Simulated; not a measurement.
**Ca2B5C3: single-point calculation**

System: Ca2B5C3 (C2, 10 atoms in the cell).
Method: DFT with r2SCAN, PAW plane waves, no spin polarisation.

The structure is a generated one, with these elements put on the sites of a known structure type; it need not be a known phase. Figures and captions count atoms from 1; the log counts them from 0 in places.

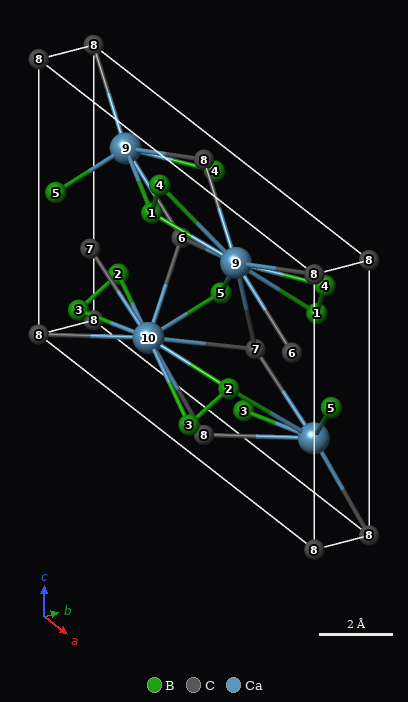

*The structure (ball-and-stick view of the cell 2 times as large as that of the calculation, set on its symmetry axes, seen slightly off an axis; atoms are numbered from 1 in the order of the input).*

**Results in brief**

| quantity | value |
| --- | --- |
| outcome | converged |
| space group (tolerance 0.01 Å) | C2 (5) |
| electrons treated | 47 |
| free energy | −5165.2072 eV |
| Fermi energy | 8.229 eV |
| pressure | −6.04 GPa |
| largest force (length of the vector) | 10.551 eV/Å |
| hardware | 1 thread of an x86-64 CPU, shared host |
| wall time | 41 s |
| peak memory | 0.68 GiB |

**The input**
```yaml
crystal:
  lattice:
    - [0.0, 3.872366, 0.0]
    - [0.542845, -1.936183, 4.944492]
    - [6.332099, -1.936183, 0.0]
  atoms:
    - { symbol: B, position: [0.39, 0.99, 0.29] }
    - { symbol: B, position: [0.11, 0.01, 0.71] }
    - { symbol: B, position: [0.487, 0.0, 0.894] }
    - { symbol: B, position: [0.593, 0.0, 0.106] }
    - { symbol: B, position: [0.69, 0.5, 0.5] }
    - { symbol: C, position: [0.8694, 0.8659, 0.4025] }
    - { symbol: C, position: [0.601, 0.1341, 0.5975] }
    - { symbol: C, position: [0.0, 0.0, 0.0] }
    - { symbol: Ca, position: [0.0541, 0.4424, 0.2398] }
    - { symbol: Ca, position: [0.3719, 0.5576, 0.7602] }
  symmetry: { tolerance: 0.0003 }
kpoints:
  mp_grid: { grid: [5, 5, 5], shift: [0, 0, 0] }
  band_path:
    path:
      - [0.0, 0.0, 0.0]
      - [-0.61083537, 0.30541769, 0.30541769]
      - [-0.38916463, 0.69458231, 0.69458231]
      - [0.0, 0.5, 0.5]
      - [0.0, 0.0, 0.0]
      - [0.0, 0.5, 0.0]
      - [-0.47064301, 0.7353215, 0.2353215]
      - [-0.52935699, 0.2646785, -0.2353215]
      - [0.0, 0.0, -0.5]
      - [0.0, 0.0, 0.0]
      - [-0.5, 0.5, 0.0]
    npoints: 6
magnetization:
  spin_polarized: false
scf:
  occupations: { method: fermi_dirac }
  lower_state_search: "off"
  max_iter: 200
hamiltonian:
  pseudopotentials: { kind: paw }
  xc: r2scan
basis:
  ecutwfc: 500
  fft_grid_basis: typed
output:
  forces: true
  stress: true
  eigenvalues: true
  populations: true
  elf: true
  write_potential: true
  volumetric_format: npy
  dos:
    e_range: [-12, 8]
    de: 0.05
    projected: { site_lists: { B: [B], C: [C], Ca: [Ca] } }
checkpoint:
  read: saved_state
```

**Output**
```
Engine: dft, x86_64-unknown-linux-gnu
Pseudopotentials: kind: paw
Pseudopotential: B, paw, valence charge 3, recommended cutoff 500 eV (meta_gga), B.paw
Pseudopotential: C, paw, valence charge 4, recommended cutoff 500 eV (meta_gga), C.paw
Pseudopotential: Ca, paw, valence charge 10, recommended cutoff 500 eV (meta_gga), Ca.paw
Functional definition: r2SCAN
  parameter k0 = 0.174
  parameter k1 = 0.065
  parameter a1 = 4.9479
  exchange = r2scan_x(k0 = k0, k1 = k1, a1 = a1)
  correlation = r2scan_c
Crystal: 10 atoms, lattice volume = 121.240 Å³
Basis set: ecut = 500 eV, 3045 PW (Γ), exchange–correlation on 120×160×200 points (64 copies of the dense FFT grid, shifted against one another)
Bands: 34, of which v1, the nominal top of the filled ones, is band 24 counted from 1 (23 counted from 0)
Symmetry: 2 space group operations
Space group: C2 (ITA 5), of the structure as read, at distance tolerance 1.5e-3 Å
k-points: 39 of 125 (time reversal used)
Non-local potential: B, projectors of the file, l = 0: 2, l = 1: 2, l = 2: 1
Non-local potential: C, projectors of the file, l = 0: 2, l = 1: 2, l = 2: 1
Non-local potential: Ca, projectors of the file, l = 0: 3, l = 1: 2, l = 2: 2
PAW form: soft (Blöchl's): semilocal exchange-correlation on the pseudo side does not see the compensation charge
PAW frozen core: B, regenerated for the run's functional (the file was generated under x = pbe(κ = 0.804, μ = 0.2195149727645171), c = pbe(β = 0.06672455060314922))
PAW frozen core: C, regenerated for the run's functional (the file was generated under x = pbe(κ = 0.804, μ = 0.2195149727645171), c = pbe(β = 0.06672455060314922))
PAW frozen core: Ca, regenerated for the run's functional (the file was generated under x = pbe(κ = 0.804, μ = 0.2195149727645171), c = pbe(β = 0.06672455060314922))
PAW one-centre angular grid: B, 302 points (default); XC on 160 Gauss nodes
PAW one-centre angular grid: C, 302 points (default); XC on 239 of its mesh's 2573 points in the sphere
PAW one-centre angular grid: Ca, 302 points (default); XC on 160 Gauss nodes
Initial density: read from a saved state, or passed on in memory by an earlier SCF of this step, an earlier step, the calling program or the single point that the run made first
Initial wavefunctions: pseudopotential atomic-orbital guess
Functional: x = r2scan, c = r2scan; τ floored in thin density (d = 2e-4 eV/Å³)
iter 1 solved again at ethr=1.25e-4 eV; its pass at ethr=3.10e-3 eV (dr2=5.85e-2 eV) is discarded
SCF iter   1: F=-5165.165689 eV  HF=-5165.211735 eV  |F-HF|=4.60e-2  |Δ(HF+E_count)|=         —  Δρ=5.13e-3  dr2=6.36e-2  dr2_τ=2.19e-3  ethr=1.25e-4  ⟨swp⟩=1.4  Hψ=9140  notcnv=0
preconditioner: auto → Kerker (q_TF=auto, 2.330 Å⁻¹)  [metal: Δε(μ)=0.007 eV  Ē_g=8.694 eV  σ=0.100 eV  W_gap=0.02  n_scr=24 (ndim 8)  ℏωp=18.8 eV  f_vac=0.000  D(μ)=3.57/eV (n_scr^D=24)]
SCF iter   2: F=-5165.203931 eV  HF=-5165.207802 eV  |F-HF|=3.87e-3  |Δ(HF+E_count)|=   3.93e-3  Δρ=2.72e-3  dr2=8.63e-3  dr2_τ=4.99e-4  ethr=1.25e-4  ⟨swp⟩=1.6  Hψ=1546  notcnv=0
SCF iter   3: F=-5165.206864 eV  HF=-5165.207230 eV  |F-HF|=3.66e-4  |Δ(HF+E_count)|=   5.72e-4  Δρ=8.72e-4  dr2=9.51e-4  dr2_τ=6.69e-5  ethr=1.84e-5  ⟨swp⟩=2.2  Hψ=1918  notcnv=0
SCF iter   4: F=-5165.207130 eV  HF=-5165.207159 eV  |F-HF|=2.81e-5  |Δ(HF+E_count)|=   7.18e-5  Δρ=2.28e-4  dr2=9.01e-5  dr2_τ=9.11e-6  ethr=2.02e-6  ⟨swp⟩=2.4  Hψ=2050  notcnv=0
SCF iter   5: F=-5165.207158 eV  HF=-5165.207160 eV  |F-HF|=2.35e-6  |Δ(HF+E_count)|=   1.79e-6  Δρ=7.66e-5  dr2=1.27e-5  dr2_τ=4.29e-7  ethr=1.92e-7  ⟨swp⟩=2.4  Hψ=1900  notcnv=0
SCF iter   6: F=-5165.207161 eV  HF=-5165.207162 eV  |F-HF|=9.01e-7  |Δ(HF+E_count)|=   1.96e-6  Δρ=2.98e-5  dr2=2.15e-6  dr2_τ=1.42e-7  ethr=2.71e-8  ⟨swp⟩=2.6  Hψ=2100  notcnv=0
SCF iter   7: F=-5165.207162 eV  HF=-5165.207162 eV  |F-HF|=2.48e-7  |Δ(HF+E_count)|=   1.16e-8  Δρ=1.19e-5  dr2=4.32e-7  dr2_τ=2.43e-8  ethr=4.57e-9  ⟨swp⟩=2.0  Hψ=1826  notcnv=0
SCF iter   8: F=-5165.207162 eV  HF=-5165.207162 eV  |F-HF|=6.52e-9  |Δ(HF+E_count)|=   1.31e-8  Δρ=3.92e-6  dr2=3.11e-8  dr2_τ=1.69e-9  ethr=2.13e-10  ⟨swp⟩=11.3  Hψ=9006  notcnv=0
SCF 1 converged in 8 iterations: F = -5165.207162 eV  dr2 = 3.11e-8
  greatest PAW one-centre occupation: 0.995 electrons in one spin orbital (limit 2), on the Ca atom at site 9 (counted from 0), in its partial waves of l = 0
```

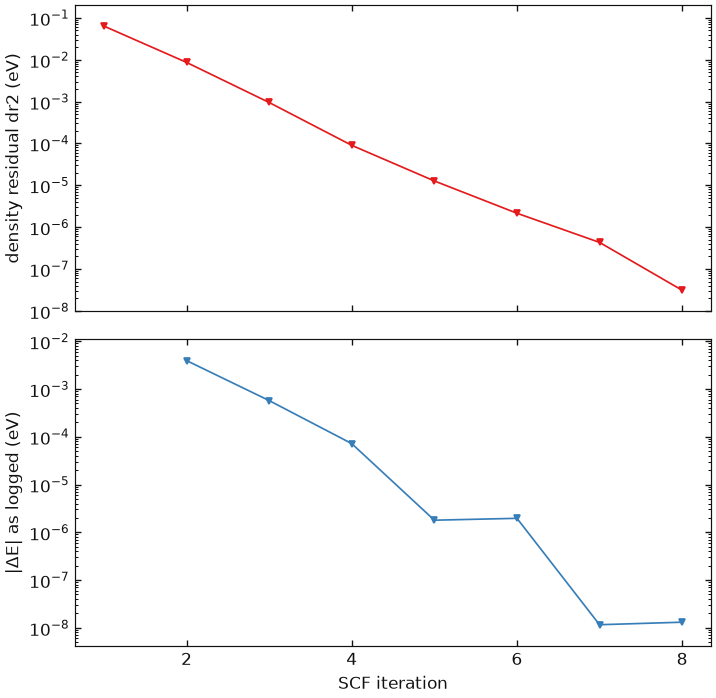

*Convergence of the self-consistent field: density residual dr2 and size of the energy change against the SCF iteration.*

The residual falls at every step.

```
NSCF: frozen V_eff on 61 k-points
SCF converged after 8 iterations
Free energy (F): -5165.207162 eV
Harris-Foulkes:  -5165.207162 eV  (|F-HF|=6.52e-9)
Internal energy: -5165.087840 eV  (E = F + TS)
E sigma→0 (E₀):  -5165.147501 eV
Entropy (-TS):   -0.119323 eV (-11.932 meV/atom)
Fermi energy:    8.229052 eV
--- Per-component energies (eV) ---
  E_band       = -246.075149
  E_kinetic    = 1022.641673
  E_local      = -1737.674515  (includes V_loc(G=0)·N_el)
  E_nonlocal   = 269.261805
  E_hartree    = 539.414307
  E_xc         = -559.166284
  E_vxc        = -772.444224  (∫ρ·V_xc dr)
  E_paw        = -2425.626016  (= ΣΔE_a)
  E_vpaw       = -150.329269  (= ΣTr[D̂ρ^β])
  E_aug_tail   = -0.000010  (compensation charges beyond the density's cutoff)
  E_vtau       = 43.639918  (kinetic-family band-sum trace: ∫τ·v_τ [+ j·A + Jᵃ·Aᵃ] dr)
  E_ewald      = -2273.330937
  E_core_change = -0.607862  (= ΣΔE_core)
  E_smearing   = -0.119323  (= −TS)
  E_closure    = 0.000000  (closes the sum)
  Σ components = -5165.207162   (vs F -5165.207162, Δ=0.00e0)
--- Forces (eV/Å), atoms counted from 1 ---
  atom   1  B      1.73437605    -1.36869823     0.88462633
  atom   2  B     -1.73437605    -1.36869823    -0.88462633
  atom   3  B    -10.54090885     0.39423684     0.23670957
  atom   4  B     10.54090885     0.39423684    -0.23670957
  atom   5  B     -0.00000000     0.88950574     0.00000000
  atom   6  C      1.38625846     0.60425213    -3.37342287
  atom   7  C     -1.38625846     0.60425213     3.37342287
  atom   8  C      0.00000000    -0.37136657    -0.00000000
  atom   9  Ca     0.08092476     0.11112254     0.41340692
  atom  10  Ca    -0.08092476     0.11112254    -0.41340692
  max |Σ_I F_I| component: 3.43e-5 eV/Å
--- Stress (GPa, compression-positive) ---
        9.618201       0.000000       4.345518
        0.000000      -6.370182      -0.000000
        4.345519      -0.000000     -21.380477
  P = ⅓ Tr σ = -6.0442 GPa (-60.442 kbar)
--- Band table (eV; the first three rows and the last of 39) ---
  k-point 0: bands = ["-34.2796", "-34.2509", "-14.6803", "-14.4664", "-14.4268", "-14.4242", "-14.4144", "-14.3854", "-7.0335", "-4.6050", "-3.9094", "-0.3268", "0.2457", "1.2919", "2.1779", "3.0657", "3.3992", "3.7473", "5.3309", "5.4657", "5.6726", "6.7201", "7.5154", "8.3848", "8.5958", "9.1178", "9.3963", "9.5689", "10.2249", "10.8908", "11.0712", "12.1062", "12.5372", "12.7062"]
  k-point 1: bands = ["-34.2769", "-34.2536", "-14.6558", "-14.4676", "-14.4402", "-14.4363", "-14.4017", "-14.3974", "-6.9335", "-5.1721", "-3.3040", "-0.3261", "0.1998", "1.4192", "2.0836", "2.9908", "3.3689", "3.5812", "5.1355", "5.3039", "5.7676", "7.0978", "7.4030", "7.9952", "8.7521", "9.1915", "9.4726", "9.9442", "10.2124", "10.9324", "11.4344", "11.7453", "12.6799", "12.9825"]
  k-point 2: bands = ["-34.2697", "-34.2608", "-14.5922", "-14.5097", "-14.4514", "-14.4458", "-14.4131", "-14.3894", "-6.6876", "-5.7837", "-2.6820", "-0.2679", "0.0436", "1.7698", "1.9949", "2.4442", "3.0097", "3.9570", "4.7888", "5.3899", "5.7109", "6.8543", "7.4780", "8.1635", "8.9509", "9.1627", "9.6199", "10.3235", "10.3790", "10.7945", "11.4302", "11.8672", "12.8375", "13.0112"]
  k-point 38: bands = ["-34.2688", "-34.2501", "-14.6339", "-14.5361", "-14.5256", "-14.4534", "-14.4255", "-14.3889", "-5.7969", "-4.0967", "-3.8056", "-3.1567", "-1.1018", "0.9757", "2.2701", "2.2733", "3.7002", "4.8027", "5.1382", "5.3762", "6.2756", "7.2836", "7.7562", "7.7739", "8.8096", "9.7595", "10.2643", "10.8498", "11.5469", "11.6016", "12.0155", "12.4765", "12.5728", "12.7692"]
--- Löwdin populations: 10 sites ---
  site symbol       q [e]
     0      B      3.1953
     1      B      3.1953
     2      B      3.2898
     3      B      3.2898
     4      B      3.7923
     5      C      4.3130
     6      C      4.3130
     7      C      4.3800
     8     Ca      8.2412
     9     Ca      8.2412
  spilling = 0.015939 (of n_electrons = 47.000000)
```

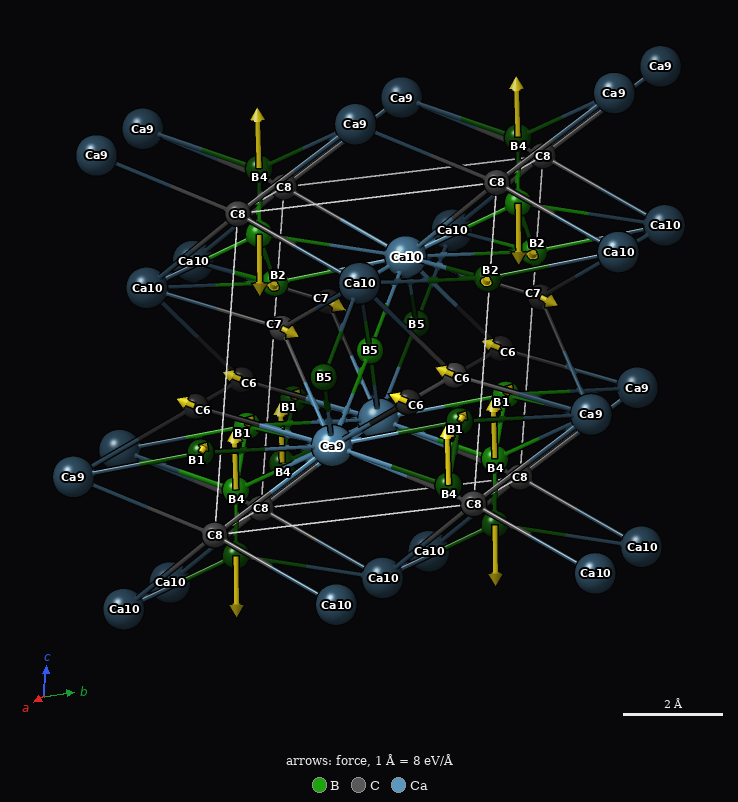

*Forces on the atoms as yellow arrows (ball-and-stick view of the cell of the calculation, seen slightly off an axis; neighbours outside the cell are drawn fainter; atoms are numbered from 1 in the order of the input); the smallest are left out.*

The largest act on B3, B4 (10.55 eV/Å); C6, C7 (3.70 eV/Å). The geometry is not a stationary point of this energy.

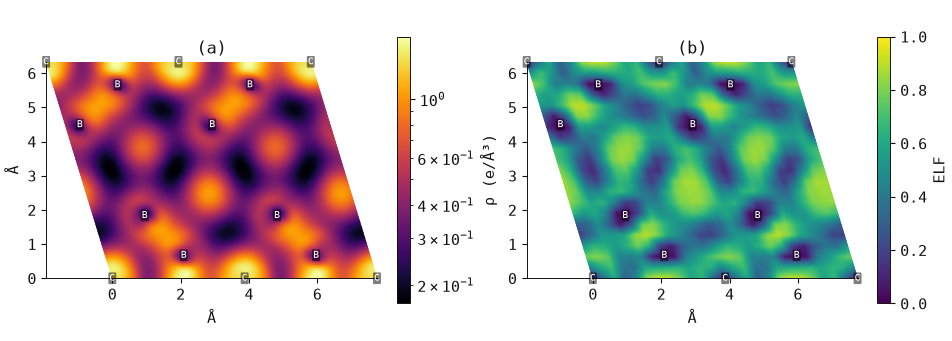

*(a) valence pseudo-density; (b) electron localisation function on the plane of lattice vectors 1 and 3 of the input at fractional height 0.990 along vector 2, 2 × 1 cells, interpolated from points about 0.3 Å apart.*

The plane passes within 0.2 Å of B and C sites. The density in this plane falls to 0.17 e/Å³ at its lowest. The fields are smooth PAW fields, not the true ones close to the nuclei.
